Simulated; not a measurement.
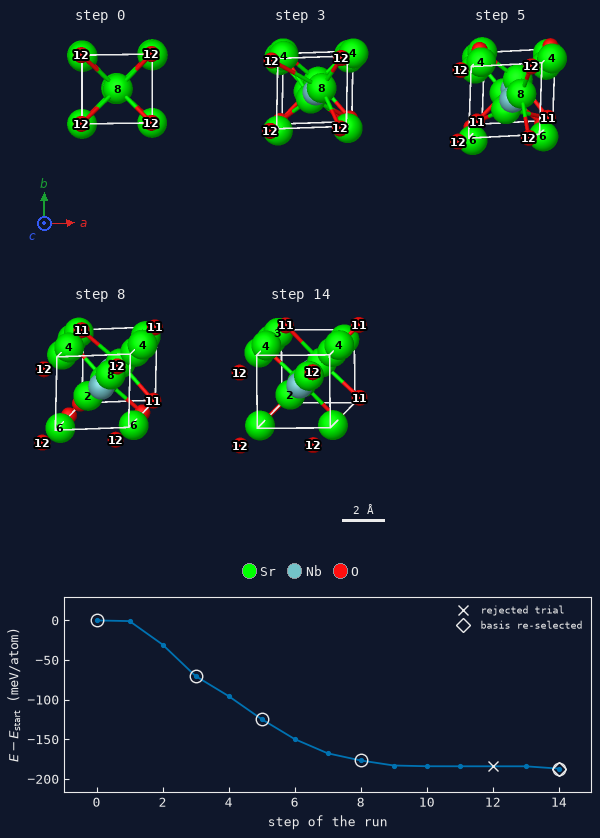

Frames of a relaxation of crystalline Sr$_{4}$NbO (a generated structure, set up in P1) (coarse preliminary run), marked on the history of the run. A ball-and-stick model of the cell of the calculation, seen along the c axis.

These are results of an electronic-structure code, DFT PBE, scalar-relativistic, plane waves, PAW, not measurements.

Input file:
```yaml
crystal:
  lattice:
    - [3.4210255068, 0.0280404788, -0.0616316878]
    - [0.0280404788, 3.3518118694, -0.0609307798]
    - [-0.5620078764, -0.5556164268, 31.2577085324]
  atoms:
    - { symbol: Sr, position: [0.4931734657, 0.5173618439, 0.0487341681] }
    - { symbol: Sr, position: [0.4916950483, 0.4955117553, 0.5517980367] }
    - { symbol: Sr, position: [0.0122659147, -0.0257943417, 0.3307339669] }
    - { symbol: Sr, position: [0.0103108855, -0.0154128377, 0.831029867] }
    - { symbol: Sr, position: [0.0041209705, -0.0206244342, 0.1678829341] }
    - { symbol: Sr, position: [0.000790826, -0.0003915822, 0.6675215515] }
    - { symbol: Sr, position: [0.4855781797, 0.5120501807, 0.4493210109] }
    - { symbol: Sr, position: [0.5125945111, 0.5047811308, 0.9506562971] }
    - { symbol: Nb, position: [0.507074237, 0.4894564337, 0.247621427] }
    - { symbol: Nb, position: [0.4873109601, 0.5092407822, 0.7501437054] }
    - { symbol: O, position: [0.0044146175, 0.0333389159, 0.5005019708] }
    - { symbol: O, position: [-0.0093296161, 0.0004821532, 0.0040550646] }
basis:
  ecutwfc: 420
kpoints:
  mp_grid: { grid: [6, 6, 1] }
hamiltonian:
  xc: pbe
scf:
  occupations: { method: gaussian, width: 0.2 }
  lower_state_search: "off"
output:
  forces: true
  stress: true
  eigenvalues: true
relax:
  adjacent_minimum: "off"
  f_tol: 0.025
  max_steps: 60
  cell: { stress_tol: 0.25 }
```

Command:
```bash
dft run input.yaml --threads 1 --pin off --max-ram 2560MiB --backend cpu --events-out ev --progress --plain --runs-dir out
```

### Describe the path.

Over 12 accepted moves (14 points after the start) the energy falls by 187 meV per atom. Largest force component: 0.43 eV/Å at the start, 0.014 eV/Å at the end. The pressure goes from −0.33 to 0.12 GPa. The line search rejected the trial step at point 12 of the run, counted from 0. The SCF was repeated once at an unchanged geometry on a basis and grid sized afresh for the cell, which shifted the energy by 2.9 meV per atom at most. The atom that moves furthest relative to the cell is O11 (1.32 Å in a general direction near [1 1 0]). Largest moves by element: O 1.32 Å, Sr 1.07 Å, Nb 0.09 Å. The volume changes by +8.0 %, with a 3.422 → 3.564 Å (+4.2 %), b 3.352 → 3.562 Å (+6.3 %), c 31.268 → 30.831 Å (−1.4 %), α 92.1° → 96.3°, β 92.1° → 96.4°, γ 89.0° → 90.0°. Among the contacts that change: Sr8–O12 3.059 → 5.557 Å, Sr2–O11 3.069 → 5.556 Å, Sr2–O11 (another image) 2.825 → 4.268 Å, Sr8–O12 (another image) 2.870 → 4.268 Å. Near contacts open: Sr2–O11 (2.83 → 4.27 Å), Sr2–O11 (2.92 → 4.27 Å), Sr2–O11 (3.07 → 5.56 Å), Sr8–O12 (2.87 → 4.27 Å). Among the angles between lasting bonds that change: Sr2–O11–Sr7 177.1° → 104.1°, Sr1–O12–Sr8 173.9° → 104.0°, Sr7–O11–Sr7 112.1° → 152.3°. The space group, which depends on the tolerance, stays P1 (No. 1). Cost: 5 min on 1 thread of AMD EPYC 9R45 96-Core Processor (Zen 5), with other jobs on the host, peak memory 0.8 GiB. Energy changes below include the shifts from bases selected anew. From step 0 to 3: Sr8 moves most (0.50 Å), volume +0.4 %, energy −70.2 meV per atom. From step 3 to 5: Sr2 moves most (0.34 Å), volume +3.5 %, energy −54.4 meV per atom. From step 5 to 8: Sr and O atoms move most (0.59 Å), volume +5.2 %, energy −52.1 meV per atom. From step 8 to 14: O11 moves most (0.38 Å), volume −1.2 %, energy −10.3 meV per atom.

```json
{"step": "0", "E − E(0), meV/atom": "0.00", "largest force component, eV/Å": "0.4332", "pressure, GPa": "-0.33", "volume, Å³/atom": "29.847", "note": ""}
{"step": "1", "E − E(0), meV/atom": "-0.78", "largest force component, eV/Å": "1.1240", "pressure, GPa": "0.24", "volume, Å³/atom": "29.663", "note": ""}
{"step": "2", "E − E(0), meV/atom": "-30.44", "largest force component, eV/Å": "0.5591", "pressure, GPa": "0.51", "volume, Å³/atom": "29.636", "note": ""}
{"step": "3", "E − E(0), meV/atom": "-70.15", "largest force component, eV/Å": "0.5721", "pressure, GPa": "0.69", "volume, Å³/atom": "29.977", "note": ""}
{"step": "4", "E − E(0), meV/atom": "-95.42", "largest force component, eV/Å": "0.5204", "pressure, GPa": "0.60", "volume, Å³/atom": "30.313", "note": ""}
{"step": "5", "E − E(0), meV/atom": "-124.52", "largest force component, eV/Å": "0.3104", "pressure, GPa": "0.37", "volume, Å³/atom": "31.012", "note": ""}
{"step": "6", "E − E(0), meV/atom": "-149.66", "largest force component, eV/Å": "0.3001", "pressure, GPa": "0.08", "volume, Å³/atom": "31.820", "note": ""}
{"step": "7", "E − E(0), meV/atom": "-167.58", "largest force component, eV/Å": "0.2253", "pressure, GPa": "-0.03", "volume, Å³/atom": "32.309", "note": ""}
{"step": "8", "E − E(0), meV/atom": "-176.61", "largest force component, eV/Å": "0.1948", "pressure, GPa": "-0.17", "volume, Å³/atom": "32.613", "note": ""}
{"step": "9", "E − E(0), meV/atom": "-182.96", "largest force component, eV/Å": "0.0578", "pressure, GPa": "0.07", "volume, Å³/atom": "32.230", "note": ""}
{"step": "10", "E − E(0), meV/atom": "-183.90", "largest force component, eV/Å": "0.0066", "pressure, GPa": "0.02", "volume, Å³/atom": "32.200", "note": ""}
{"step": "11", "E − E(0), meV/atom": "-183.95", "largest force component, eV/Å": "0.0190", "pressure, GPa": "0.03", "volume, Å³/atom": "32.209", "note": ""}
{"step": "12", "E − E(0), meV/atom": "-183.88", "largest force component, eV/Å": "0.0620", "pressure, GPa": "-0.08", "volume, Å³/atom": "32.253", "note": "rejected"}
{"step": "13", "E − E(0), meV/atom": "-183.97", "largest force component, eV/Å": "0.0123", "pressure, GPa": "-0.01", "volume, Å³/atom": "32.223", "note": ""}
{"step": "14", "E − E(0), meV/atom": "-186.90", "largest force component, eV/Å": "0.0136", "pressure, GPa": "0.12", "volume, Å³/atom": "32.223", "note": "same geometry, new basis"}
```
